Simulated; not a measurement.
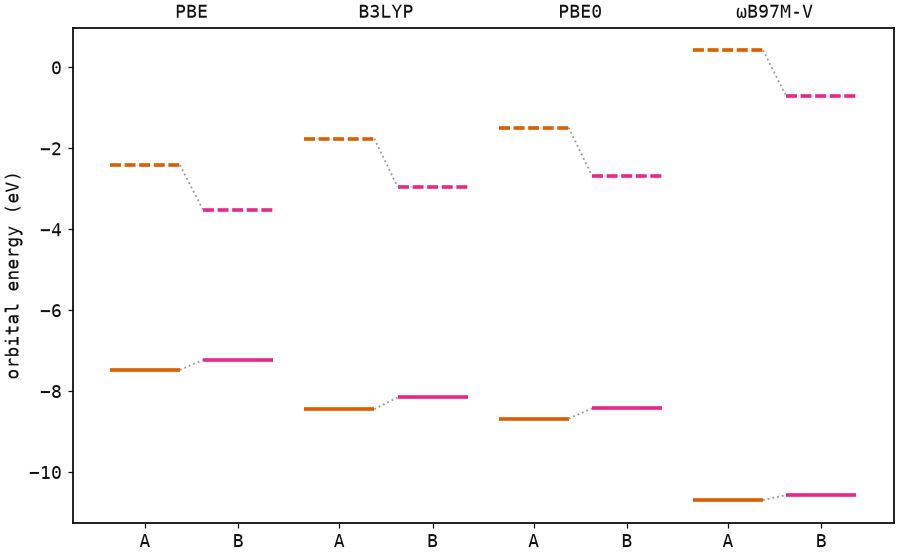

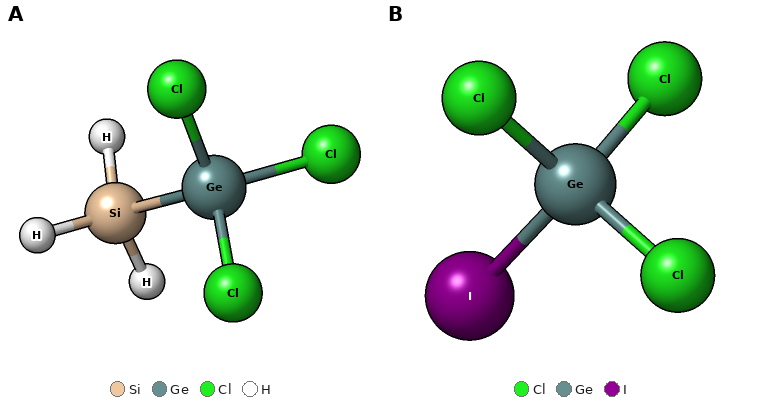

One change: A, GeSiH₃Cl₃ (SMILES [SiH3][Ge]([Cl])([Cl])[Cl]), becomes B, GeICl₃ (SMILES [Cl][Ge]([Cl])([Cl])[I]). SiH₃ on Ge is replaced by I. HOMO (solid) and LUMO (dashed) computed in def2-TZVPP at PBE0-D4/def2-TZVP geometries, both minima by their frequencies, gas phase. Empty levels above zero depend strongly on the basis.

Question: What does the change do to HOMO and LUMO?

Answer: PBE: the HOMO rises by 0.25 eV, the LUMO falls by 1.12 eV, and the separation goes from 5.06 to 3.70 eV. B3LYP: the HOMO rises by 0.29 eV, the LUMO falls by 1.19 eV, and the separation goes from 6.68 to 5.20 eV. PBE0: the HOMO rises by 0.25 eV, the LUMO falls by 1.19 eV, and the separation goes from 7.19 to 5.75 eV. ωB97M-V: the HOMO rises by 0.12 eV, the LUMO falls by 1.15 eV, and the separation goes from 11.12 to 9.85 eV.

Question: Do the functionals agree on the effect?

Answer: They agree on the direction for both levels; the HOMO shift lies between 0.12 and 0.29 eV and the LUMO shift between −1.19 and −1.12 eV, while the separations themselves differ by up to 6.2 eV between functionals.

Note: core potentials past krypton; spin-orbit coupling is left out, and with I it can shift these values.
